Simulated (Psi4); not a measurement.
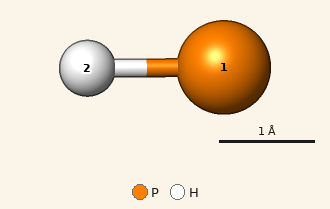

The structure as given in the input (ball-and-stick view, seen on its broad side; atoms are numbered from 1 in the order of the input).

Run report: PH, frequency calculation (part 1 of 3)

PH, multiplicity 3, SMILES [PH], computed with PBE0/def2-SVP, UKS, dispersion D4 (Psi4 1.11).

The geometry was optimised with PBE0/def2-SVP.

### Input file (calc.dat)
```
memory 1.6 GB

molecule geom {
  0 3
  P      0.000000     0.000000    -0.014919
  H      0.000000     0.000000     1.423181
}

set basis def2-SVP
set reference uks
set t 500.0
set rotational_symmetry_number 1

freq('pbe0-d4')
```

Run as:
```bash
psi4 calc.dat calc.out -n 1
```

### Log
```
Psi4 1.11 release

         ----------------------------------------------------------
                                   FINDIF
         ----------------------------------------------------------

  Using finite-differences of gradients to determine vibrational frequencies and
  normal modes. Resulting frequencies are only valid at stationary points.
    Generating geometries for use with 3-point formula.
    Displacement size will be 5.00e-03.
    Number of atoms is 2.
    Number of irreps is 4.
    Number of SALCs is 3.
    Translations projected? 1. Rotations projected? 0.
    Index of SALCs per irrep:
      1 :  0
      2 :
      3 :  1
      4 :  2
    Number of SALCs per irrep:
      Irrep 1: 1
      Irrep 2: 0
      Irrep 3: 1
      Irrep 4: 1
    Number of geometries (including reference) is 5.
    Number of displacements per irrep:
      Irrep 1: 2
      Irrep 2: 0
      Irrep 3: 1
      Irrep 4: 1
 5 displacements needed ...

  //>>>>>>>>>>>>>>>>>>>>>>>>>>>>>>>>>>>//
  //    FiniteDifference Computations  //
  //<<<<<<<<<<<<<<<<<<<<<<<<<<<<<<<<<<<//

    -----------------------------------------------------------------------
                               Psi4 1.11 release

    h
    h
    h

    -----------------------------------------------------------------------

    Memory:     1.5 GiB
    Threads:    1
                ecpint, einsums, f̶o̶r̶t̶e̶, gauxc, gcp, g̶d̶m̶a̶, geometric, g̶p̶u̶_̶d̶f̶c̶c̶,
                i̶n̶t̶e̶g̶r̶a̶t̶o̶r̶x̶x̶, i̶p̶i̶, libefp, m̶d̶i̶, m̶p̶2̶d̶, m̶r̶c̶c̶, ooo,
                o̶p̶e̶n̶f̶e̶r̶m̶i̶o̶n̶p̶s̶i̶4̶, pcmsolver, p̶s̶i̶4̶f̶o̶c̶k̶c̶i̶, p̶s̶i̶x̶a̶s̶,
                p̶y̶e̶i̶n̶s̶u̶m̶s̶, r̶e̶s̶p̶, s̶i̶m̶i̶n̶t̶, s̶n̶s̶m̶p̶2̶,
                v̶2̶r̶d̶m̶_̶c̶a̶s̶s̶c̶f̶

gradient() will perform analytic gradient computation.

   => Loading Basis Set <=

    Name: DEF2-SVP
    Role: ORBITAL
    Keyword: BASIS

   => PBE0-D4(BJ,EEQ)ATM: Empirical Dispersion <=

        a1 =       0.400856
        a2 =       5.029288
       alp =      16.000000
        s6 =       1.000000
        s8 =       1.200655
        s9 =       1.000000
        ga =       3.000000
        gc =       2.000000
        wf =       6.000000

         ---------------------------------------------------------
                                   SCF
                              UKS Reference
                        1 Threads,   1525 MiB Core
         ---------------------------------------------------------

  ==> Geometry <==

    Molecular point group: c2v
    Full point group: C_inf_v

    Geometry (in Bohr), charge = 0, multiplicity = 3:

       Center              X                  Y                   Z               Mass
    ------------   -----------------  -----------------  -----------------  -----------------
         P            0.000000000000     0.000000000000    -0.085639295025    30.973761998420
         H            0.000000000000     0.000000000000     2.631975845996     1.007825032230

  Running in c2v symmetry.

  Rotational constants: A = ************  B =      8.35101  C =      8.35101 [cm^-1]
  Rotational constants: A = ************  B = 250357.11586  C = 250357.11586 [MHz]
  Nuclear repulsion =    5.519545344586607

  Charge       = 0
  Multiplicity = 3
  Electrons    = 16
  Nalpha       = 9
  Nbeta        = 7

  ==> Algorithm <==

  SCF Algorithm Type is DF.
  DIIS enabled.
  MOM disabled.
  Fractional occupation disabled.
  Guess Type is SAD.
  Energy threshold   = 1.00e-08
  Density threshold  = 1.00e-08
  Integral threshold = 1.00e-12

  ==> Primary Basis <==

  Basis Set: DEF2-SVP
    Blend: DEF2-SVP
    Number of shells: 11
    Number of basis functions: 23
    Number of Cartesian functions: 24
    Spherical Harmonics?: true
    Max angular momentum: 2

  ==> DFT Potential <==

   => LibXC <=

    Version 7.1.2

   => Composite Functional: PBE0-D4BJEEQATM <=

    PBE0-d4bjeeqatm Hyb-GGA Exchange-Correlation Functional

    Deriv               =              1
    GGA                 =           TRUE
    Meta                =          FALSE

    Exchange Hybrid     =           TRUE
    MP2 Hybrid          =          FALSE

   => Exchange Functionals <=

    0.7500   Perdew, Burke & Ernzerhof

   => Exact (HF) Exchange <=

    0.2500               HF

   => Correlation Functionals <=

    1.0000   Perdew, Burke & Ernzerhof

   => LibXC Density Thresholds  <==

    XC_HYB_GGA_XC_PBEH:  1.00E-15

   => Molecular Quadrature <=

    Radial Scheme          =       TREUTLER
    Pruning Scheme         =           NONE
    Nuclear Scheme         =       TREUTLER

    Blocking Scheme        =         OCTREE
    BS radius alpha        =              1
    Pruning alpha          =              1
    Radial Points          =             75
    Spherical Points       =            302
    Total Points           =          42670
    Total Blocks           =            384
    Max Points             =            255
    Max Functions          =             23
    Weights Tolerance      =       1.00E-15

   => Loading Basis Set <=

    Name: (DEF2-SVP AUX)
    Role: JKFIT
    Keyword: DF_BASIS_SCF

  ==> Integral Setup <==

  DFHelper Memory: AOs need 0.001 GiB; user supplied 1.090 GiB.
  SCF_SUBTYPE=INCORE selected. In-core MEM_DF algorithm will be used.
  Using in-core AOs.

  ==> MemDFJK: Density-Fitted J/K Matrices <==

    J tasked:                   Yes
    K tasked:                   Yes
    wK tasked:                   No
    Memory [MiB]:              1116
    Algorithm:                 Core
    Schwarz Cutoff:           1E-12
    Mask sparsity (%):       0.0000
    Fitting Condition:        1E-10

   => Auxiliary Basis Set <=

  Basis Set: (DEF2-SVP AUX)
    Blend: DEF2-UNIVERSAL-JKFIT
    Number of shells: 44
    Number of basis functions: 146
    Number of Cartesian functions: 175
    Spherical Harmonics?: true
    Max angular momentum: 4

  Cached 100.0% of DFT collocation blocks in 0.027 [GiB].

  Minimum eigenvalue in the overlap matrix is 5.0066652099E-02.
  Reciprocal condition number of the overlap matrix is 1.6154288981E-02.
    Using symmetric orthogonalization.

  ==> Pre-Iterations <==

  SCF Guess: Superposition of Atomic Densities via on-the-fly atomic UHF (no occupation information).

   -------------------------
    Irrep   Nso     Nmo
   -------------------------
     A1        12      12
     A2         1       1
     B1         5       5
     B2         5       5
   -------------------------
    Total      23      23
   -------------------------

  ==> Iterations <==

                           Total Energy        Delta E     RMS |[F,P]|

   @DF-UKS iter SAD:  -341.26852920542353   -3.41269e+02   0.00000e+00
   @DF-UKS iter   1:  -341.62871907958680   -3.60190e-01   8.29489e-03 ADIIS/DIIS
   @DF-UKS iter   2:  -341.63634974825345   -7.63067e-03   3.55609e-03 ADIIS/DIIS
   @DF-UKS iter   3:  -341.63791818967917   -1.56844e-03   5.56932e-04 ADIIS/DIIS
   @DF-UKS iter   4:  -341.63797735542460   -5.91657e-05   1.88677e-04 ADIIS/DIIS
   @DF-UKS iter   5:  -341.63798485075517   -7.49533e-06   3.65073e-05 DIIS
   @DF-UKS iter   6:  -341.63798511160309   -2.60848e-07   4.08451e-06 DIIS
   @DF-UKS iter   7:  -341.63798511556217   -3.95909e-09   2.44305e-07 DIIS
   @DF-UKS iter   8:  -341.63798511558002   -1.78488e-11   3.79237e-08 DIIS
   @DF-UKS iter   9:  -341.63798511558048   -4.54747e-13   6.60686e-09 DIIS
  Energy and wave function converged.

  ==> Post-Iterations <==

   Electrons on quadrature grid:
      Nalpha   =    9.0000000203 ; deviation = 2.030e-08
      Nbeta    =    7.0000000198 ; deviation = 1.982e-08
      Ntotal   =   16.0000000401 ; deviation = 4.012e-08

   @Spin Contamination Metric:   7.180514386E-03
   @S^2 Expected:                2.000000000E+00
   @S^2 Observed:                2.007180514E+00
   @S   Expected:                1.000000000E+00
   @S   Observed:                1.000000000E+00

    Orbital Energies [Eh]
    ---------------------

    Alpha Occupied:

       1A1   -77.219403     2A1    -6.633062     1B2    -4.776175
       1B1    -4.776175     3A1    -4.767630     4A1    -0.637424
       5A1    -0.354946     2B1    -0.267365     2B2    -0.267365

    Alpha Virtual:

       6A1     0.049919     7A1     0.246732     8A1     0.365887
       3B1     0.511468     3B2     0.511468     9A1     0.520274
       1A2     0.520274     4B2     0.542470     4B1     0.542470
      10A1     0.650095    11A1     0.876462     5B2     1.540873
       5B1     1.540873    12A1     2.109056

    Beta Occupied:

       1A1   -77.210946     2A1    -6.623831     3A1    -4.762575
       1B2    -4.758083     1B1    -4.758083     4A1    -0.561829
       5A1    -0.327259

    Beta Virtual:

       2B1    -0.095476     2B2    -0.095476     6A1     0.073169
       7A1     0.283592     8A1     0.385958     3B1     0.571366
       3B2     0.571366     4B2     0.605618     4B1     0.605618
       9A1     0.636279     1A2     0.636279    10A1     0.664889
      11A1     0.904921     5B2     1.547092     5B1     1.547092
      12A1     2.115470

    Final Occupation by Irrep:
             A1    A2    B1    B2
    DOCC [     5,    0,    1,    1 ]
    SOCC [     0,    0,    1,    1 ]
    NA   [     5,    0,    2,    2 ]
    NB   [     5,    0,    1,    1 ]

  @DF-UKS Final Energy:  -341.63798511558048

   => Energetics <=

    Nuclear Repulsion Energy =              5.5195453445866072
    One-Electron Energy =                -483.0937277996225134
    Two-Electron Energy =                 153.6208428660082745
    DFT Exchange-Correlation Energy =     -17.6844464832537831
    Empirical Dispersion Energy =          -0.0001990432990956
    VV10 Nonlocal Energy =                  0.0000000000000000
    Total Energy =                       -341.6379851155805341

  UHF NO Occupations:
  HONO-2 :    5 A1 1.9967356
  HONO-1 :    2 B1 1.0000000
  HONO-0 :    2 B2 1.0000000
  LUNO+0 :    6 A1 0.0032644
  LUNO+1 :    7 A1 0.0003312
  LUNO+2 :    3 B1 0.0000000
  LUNO+3 :    3 B2 0.0000000

Computation Completed

Properties will be evaluated at   0.000000,   0.000000,   0.000000 [a0]

Properties computed using the SCF density matrix

 Multipole Moments:

 ------------------------------------------------------------------------------------
     Multipole            Electronic (a.u.)      Nuclear  (a.u.)        Total (a.u.)
 ------------------------------------------------------------------------------------

 L = 1.  Multiply by 2.5417464519 to convert [e a0] to [Debye]
 Dipole X            :          0.0000000            0.0000000            0.0000000
 Dipole Y            :          0.0000000            0.0000000            0.0000000
 Dipole Z            :         -1.0928999            1.3473864            0.2544865
 Magnitude           :                                                    0.2544865

 ------------------------------------------------------------------------------------

	total time  =          3 seconds =       0.05 minutes

         ------------------------------------------------------------
                                   SCF GRAD
         ------------------------------------------------------------

  ==> Geometry <==

    Molecular point group: c2v
    Full point group: C_inf_v

    Geometry (in Bohr), charge = 0, multiplicity = 3:

       Center              X                  Y                   Z               Mass
    ------------   -----------------  -----------------  -----------------  -----------------
         P            0.000000000000     0.000000000000    -0.085639295025    30.973761998420
         H            0.000000000000     0.000000000000     2.631975845996     1.007825032230

  Nuclear repulsion =    5.519545344586607

  ==> Basis Set <==

  Basis Set: DEF2-SVP
    Blend: DEF2-SVP
    Number of shells: 11
    Number of basis functions: 23
    Number of Cartesian functions: 24
    Spherical Harmonics?: true
    Max angular momentum: 2

  ==> DFJKGrad: Density-Fitted SCF Gradients <==

    Gradient:                    1
    J tasked:                  Yes
    K tasked:                  Yes
    wK tasked:                  No
    Integrals threads:           1
    Memory [MiB]:             1144
    Schwarz Cutoff:          1E-12
    Fitting Condition:       1E-10

   => Auxiliary Basis Set <=

  Basis Set: (DEF2-SVP AUX)
    Blend: DEF2-UNIVERSAL-JKFIT
    Number of shells: 44
    Number of basis functions: 146
    Number of Cartesian functions: 175
    Spherical Harmonics?: true
    Max angular momentum: 4

   => Molecular Quadrature <=

    Radial Scheme          =       TREUTLER
    Pruning Scheme         =           NONE
    Nuclear Scheme         =       TREUTLER

    Blocking Scheme        =         OCTREE
    BS radius alpha        =              1
    Pruning alpha          =              1
    Radial Points          =             75
    Spherical Points       =            302
    Total Points           =          42670
    Total Blocks           =            384
    Max Points             =            255
    Max Functions          =             23
    Weights Tolerance      =       1.00E-15

  -Total Gradient:
     Atom            X                  Y                   Z
    ------   -----------------  -----------------  -----------------
       1        0.000000000000     0.000000000000    -0.000139124030
       2       -0.000000000000     0.000000000000     0.000140243174

	total time  =          0 seconds =       0.00 minutes

    Psi4 run time: 0:00:03.27

    -----------------------------------------------------------------------
                               Psi4 1.11 release

    h
    h
    h

    -----------------------------------------------------------------------

    Memory:     1.5 GiB
    Threads:    1
                ecpint, einsums, f̶o̶r̶t̶e̶, gauxc, gcp, g̶d̶m̶a̶, geometric, g̶p̶u̶_̶d̶f̶c̶c̶,
                i̶n̶t̶e̶g̶r̶a̶t̶o̶r̶x̶x̶, i̶p̶i̶, libefp, m̶d̶i̶, m̶p̶2̶d̶, m̶r̶c̶c̶, ooo,
                o̶p̶e̶n̶f̶e̶r̶m̶i̶o̶n̶p̶s̶i̶4̶, pcmsolver, p̶s̶i̶4̶f̶o̶c̶k̶c̶i̶, p̶s̶i̶x̶a̶s̶,
                p̶y̶e̶i̶n̶s̶u̶m̶s̶, r̶e̶s̶p̶, s̶i̶m̶i̶n̶t̶, s̶n̶s̶m̶p̶2̶,
                v̶2̶r̶d̶m̶_̶c̶a̶s̶s̶c̶f̶

gradient() will perform analytic gradient computation.

  ==> Geometry <==

    Molecular point group: c2v
    Full point group: C_inf_v

    Geometry (in Bohr), charge = 0, multiplicity = 3:

       Center              X                  Y                   Z               Mass
    ------------   -----------------  -----------------  -----------------  -----------------
         P            0.000000000000     0.000000000000    -0.085798778464    30.973761998420
         H            0.000000000000     0.000000000000     2.636877294077     1.007825032230

  Running in c2v symmetry.

  Rotational constants: A = ************  B =      8.32000  C =      8.32000 [cm^-1]
  Rotational constants: A = ************  B = 249427.24937  C = 249427.24937 [MHz]
  Nuclear repulsion =    5.509285570649003

  Charge       = 0
  Multiplicity = 3
  Electrons    = 16
  Nalpha       = 9
  Nbeta        = 7

   => Molecular Quadrature <=

    Radial Scheme          =       TREUTLER
    Pruning Scheme         =           NONE
    Nuclear Scheme         =       TREUTLER

    Blocking Scheme        =         OCTREE
    BS radius alpha        =              1
    Pruning alpha          =              1
    Radial Points          =             75
    Spherical Points       =            302
    Total Points           =          42670
    Total Blocks           =            382
    Max Points             =            256
    Max Functions          =             23
    Weights Tolerance      =       1.00E-15

   => Auxiliary Basis Set <=
```

The Psi4 run behind this (2 atoms in its input) took 15 s of wall time on one thread of Intel Xeon Platinum 8259CL (Skylake/Cascade Lake). The host was shared with other jobs.
